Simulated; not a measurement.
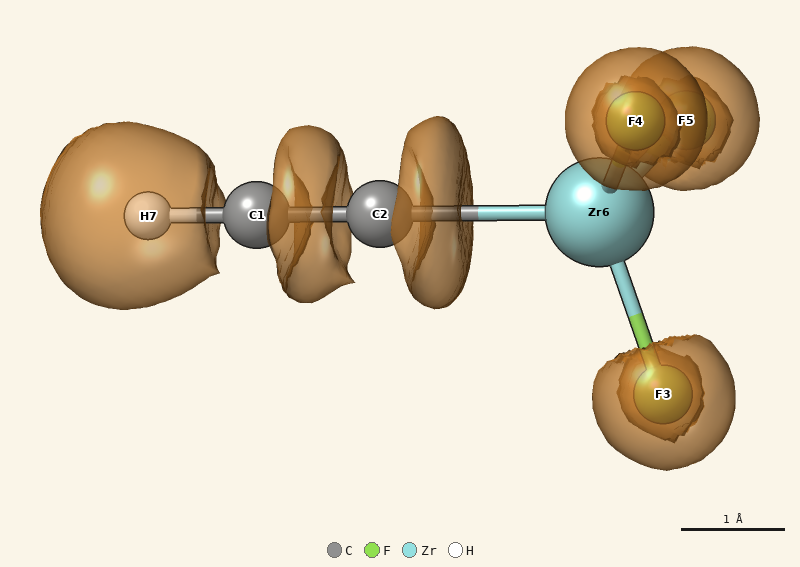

*C₂HF₃Zr (SMILES C#[C][Zr]([F])([F])[F]). Isosurface of the electron localisation function at 0.8 (orange), seen at a tilt. Core shells and regions of very low density are left out.*

Geometry: PBE0-D4/def2-SVP; core potentials replace the inner electrons of Zr.

Method: isolated molecule in a Gaussian basis; Kohn-Sham density functional theory, functional PBE0.

```yaml
atoms:
  - { symbol: C, position_ang: [1.9958, -0.9716, 0.9220] }
  - { symbol: C, position_ang: [1.0414, -0.4463, 0.3594] }
  - { symbol: F, position_ang: [-1.8511, -0.8622, -1.2118] }
  - { symbol: F, position_ang: [-0.0269, 1.4681, -2.1309] }
  - { symbol: F, position_ang: [-1.5233, 1.6471, 0.5768] }
  - { symbol: Zr, position_ang: [-0.6537, 0.4867, -0.6392] }
  - { symbol: H, position_ang: [2.8346, -1.4332, 1.4165] }
```

What do the ELF domains correspond to?

Answer. The ELF exceeds this value in one region between bonded C–C atoms (shared pairs), one region around a hydrogen nucleus, one lobe of the valence shell of C pointing towards Zr and three regions wrapped around F (the valence shell of each). Profiles from the grid: C–C (1.23 Å): the ELF peaks at about 0.85 between the atoms: a multiple bond. Zr–F (1.89 Å): the ELF peaks at about 0.85 in the valence shell of F, 0.5 Å from its nucleus, and drops to about 0.20 between the two atoms.

Run time: the run behind this (7 atoms in its input) took 10 s (wall time) on 2 threads of Arm Neoverse V1. Command: `dft run input.yaml --threads 2 --pin off --max-ram 5220MiB --events-out events.jsonl --progress --plain --runs-dir runs`. The host was shared with other jobs. The program was a development build.
